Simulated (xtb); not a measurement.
**GFN2-xTB run of GaNH3F3 (SMILES [NH3+][Ga-]([F])([F])[F])**

Aim: the solvation energy at fixed shape (ALPB, ether) of GaNH3F3 at GFN2-xTB, from 2 runs. 

The calculation is run with xtb 6.7.1.

6 further runs of the same task are left out: 2 that didn't finish, 4 set aside as unsound or not needed.

## 1. Starting point

GaNH3F3 has 8 atoms, charge 0, and is taken as a singlet. SMILES: `[NH3+][Ga-]([F])([F])[F]`. Geometry: optimised at GFN2-xTB.

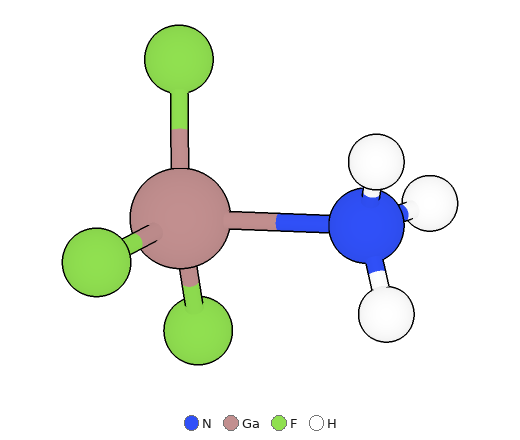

The structure, seen from a chosen angle (nitrogen blue, gallium pink, fluorine green, hydrogen white).

## 2. Energy and gradient at GFN2-xTB

The input, coord:

```
$coord
     -1.652684548731     -0.200087981528      0.917760610234  n
      1.809917321204      0.181729292227     -1.016504469424  ga
      3.644899969726     -1.708308637209      0.931867415754  f
      0.923155778319     -1.035702197124     -3.926915137661  f
      2.126582507360      3.430958405979     -0.749567426237  f
     -2.211971672028     -2.043757701044      0.945093608900  h
     -1.446254646329      0.414411269952      2.732940818695  h
     -3.019411960832      0.852856076757      0.059690779099  h
$end
```

The run is started by

```console
$ xtb coord --json --grad --chrg 0 --gfn 2 | tee coord.out
```

The program printed:

```text
* xtb version 6.7.1
[...]
          :  # basis functions                  29          :
[...]
          :  # electrons                        32          :
[...]
          :  Hamiltonian                  GFN2-xTB          :
[...]
          :  net charge                          0          :
          :  unpaired electrons                  0          :
[...]
   *** convergence criteria satisfied after 11 iterations ***
[...]
         ::                     SUMMARY                     ::
         :::::::::::::::::::::::::::::::::::::::::::::::::::::
         :: total energy             -20.031800641954 Eh    ::
         :: gradient norm              0.000640910943 Eh/a0 ::
         :: HOMO-LUMO gap              6.008470104041 eV    ::
         ::.................................................::
         :: SCC energy               -20.096649999521 Eh    ::
         :: -> isotropic ES            0.090081254692 Eh    ::
         :: -> anisotropic ES          0.002367753490 Eh    ::
         :: -> anisotropic XC         -0.000382245385 Eh    ::
         :: -> dispersion             -0.003266410275 Eh    ::
         :: repulsion energy           0.064849357567 Eh    ::
         :: add. restraining           0.000000000000 Eh    ::
         :: total charge              -0.000000000000 e     ::
         :::::::::::::::::::::::::::::::::::::::::::::::::::::
[...]
        16        2.0000           -0.4853649             -13.2075 (HOMO)
        17                         -0.2645577              -7.1990 (LUMO)
[...]
     #   Z          covCN         q      C6AA      α(0)
     1   7 n        3.329    -0.244    26.343     7.623
     2  31 ga       2.831     0.181   214.131    32.816
     3   9 f        0.693    -0.222    11.480     4.000
     4   9 f        0.693    -0.221    11.465     3.998
     5   9 f        0.693    -0.222    11.481     4.001
     6   1 h        0.860     0.242     0.914     1.498
     7   1 h        0.860     0.243     0.910     1.495
     8   1 h        0.860     0.242     0.914     1.498
[...]
molecular dipole:
                 x           y           z       tot (Debye)
 q only:       -2.374      -0.260       1.326
   full:       -2.520      -0.275       1.409       7.373
molecular quadrupole (traceless):
[...]
          | TOTAL ENERGY              -20.031800641954 Eh   |
          | GRADIENT NORM               0.000640910943 Eh/α |
          | HOMO-LUMO GAP               6.008470104041 eV   |
           -------------------------------------------------
[...]
```

Standard error:

```text
normal termination of xtb
```

Run time: 0.043 s. Hardware: 1 thread of Intel Xeon Platinum 8259CL at 2.50GHz (Skylake/Cascade Lake), shared host.

## 3. The charge distribution at GFN2-xTB (ALPB ether)

The input, .CHRG:

```
0
```

The input, .UHF:

```
0
```

The input, in.coord:

```
$coord angs
    -0.8745630    -0.1058820     0.4856580  N
     0.9577670     0.0961670    -0.5379110  Ga
     1.9287980    -0.9039980     0.4931230  F
     0.4885130    -0.5480700    -2.0780340  F
     1.1253390     1.8155850    -0.3966540  F
    -1.1705250    -1.0815100     0.5001220  H
    -0.7653250     0.2192970     1.4462100  H
    -1.5978040     0.4513120     0.0315870  H
$end
```

The run is started by

```console
$ xtb in.coord --alpb ether --gfn 2 --json --ceh > out.txt
```

The program printed:

```text
* xtb version 6.7.1
[...]
      * Solvation model:               ALPB
        Solvent                        ether
[...]
        Solvent mass                       7.4120E+01 g/mol
[...]
          :  # basis functions                  29          :
[...]
          :  # electrons                        32          :
[...]
          :  Hamiltonian                  GFN2-xTB          :
[...]
          :  net charge                          0          :
          :  unpaired electrons                  0          :
[...]
   *** convergence criteria satisfied after 11 iterations ***
[...]
         ::                     SUMMARY                     ::
         :::::::::::::::::::::::::::::::::::::::::::::::::::::
         :: total energy             -20.051194985661 Eh    ::
         :: total w/o Gsasa/hb       -20.041548139913 Eh    ::
         :: gradient norm              0.012018965741 Eh/a0 ::
         :: HOMO-LUMO gap              6.145224718840 eV    ::
         ::.................................................::
         :: SCC energy               -20.116044343230 Eh    ::
         :: -> isotropic ES            0.102211453597 Eh    ::
         :: -> anisotropic ES         -0.001341589570 Eh    ::
         :: -> anisotropic XC         -0.000196685574 Eh    ::
         :: -> dispersion             -0.003236365792 Eh    ::
         :: -> Gsolv                  -0.022101970972 Eh    ::
         ::    -> Gelec               -0.012455125224 Eh    ::
         ::    -> Gsasa               -0.007747606640 Eh    ::
         ::    -> Ghb                 -0.006852676685 Eh    ::
         ::    -> Gshift               0.004953437577 Eh    ::
[...]
        16        2.0000           -0.4853429             -13.2069 (HOMO)
        17                         -0.2595100              -7.0616 (LUMO)
[...]
     #   Z          covCN         q      C6AA      α(0)
     1   7 N        3.329    -0.288    27.410     7.776
     2  31 Ga       2.831     0.154   214.811    32.868
     3   9 F        0.693    -0.240    11.675     4.034
     4   9 F        0.693    -0.239    11.664     4.032
     5   9 F        0.693    -0.240    11.675     4.034
     6   1 H        0.860     0.285     0.761     1.367
     7   1 H        0.860     0.285     0.760     1.366
     8   1 H        0.860     0.284     0.761     1.367
[...]
molecular dipole:
                 x           y           z       tot (Debye)
 q only:       -2.753      -0.301       1.539
   full:       -2.696      -0.293       1.508       7.888
molecular quadrupole (traceless):
[...]
          | TOTAL ENERGY              -20.051194985661 Eh   |
          | GRADIENT NORM               0.012018965741 Eh/α |
          | HOMO-LUMO GAP               6.145224718840 eV   |
           -------------------------------------------------
[...]
```

Standard error:

```text
normal termination of xtb
```

It took 0.048 s on 1 thread of Intel Xeon Platinum 8259CL at 2.50GHz (Skylake/Cascade Lake), shared host.

Atomic charges (e):

```tsv
atom	Mulliken	Ceh
N1	-0.288	+0.020
Ga2	+0.154	+0.239
F3	-0.240	-0.217
F4	-0.239	-0.217
F5	-0.240	-0.217
H6	+0.285	+0.131
H7	+0.285	+0.131
H8	+0.284	+0.131
```

## 4. What came out

At GFN2-xTB:

| quantity | value |
| --- | --- |
| gas phase: total energy | -20.03180 Eh |
| gas phase: dipole moment | 7.37 D |
| gas phase: HOMO energy | -13.21 eV |
| gas phase: LUMO energy | -7.20 eV |
| gas phase: HOMO–LUMO gap | 6.01 eV |
| gas phase: dispersion energy | -8.58 kJ/mol |
| gas phase: largest force on an atom | 0.021 eV/Å |
| gas phase: mean polarisability (D4 model) | 56.9 bohr³ |
| ALPB, ether: total energy | -20.05119 Eh |
| ALPB, ether: dipole moment | 7.89 D |
| ALPB, ether: HOMO energy | -13.21 eV |
| ALPB, ether: LUMO energy | -7.06 eV |
| ALPB, ether: HOMO–LUMO gap | 6.15 eV |
| ALPB, ether: dispersion energy | -8.50 kJ/mol |
| ALPB, ether: solvent term in the energy | -58.0 kJ/mol |
| ALPB, ether: mean polarisability (D4 model) | 56.8 bohr³ |
| energy change from gas to solvent at fixed shape | -0.528 eV |

In words: The solvent model (ALPB, ether) lowers the energy by 0.53 eV (−50.9 kJ/mol) at the same shape.
